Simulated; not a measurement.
```yaml
crystal:
  periodic: [false, false, false]
  atoms:
    - {symbol: Al, position_ang: [-0.489959, -0.498672, 0.296989]}
    - {symbol: S, position_ang: [0.914984, 0.961140, -0.558713]}
    - {symbol: H, position_ang: [-1.875057, 0.081337, 0.854440]}
    - {symbol: H, position_ang: [-0.408462, 1.507246, -0.021964]}
basis:
  gaussian: {orbitals: def2-TZVPP}
magnetization: {spin_polarized: true, initial_magnetization: 1}
hamiltonian: {xc: r2scan, dispersion: d4}
```

Geometry: moved along internal coordinates away from the minimum.

What structure does this define?

The molecule is AlH2S. As SMILES it reads `[AlH][SH]`. It is an open-shell species. All atoms lie on one plane. Coordination: 1 Al bent; 1 S bent.

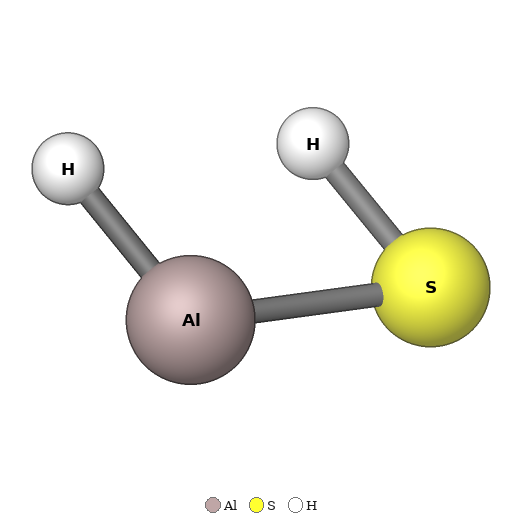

Source: calculation with the program.

Timing: the r2SCAN-D4/def2-TZVPP run behind this (4 atoms in its input) took 5.5 s of wall time on 2 threads (processor not recorded). The program was a development build.
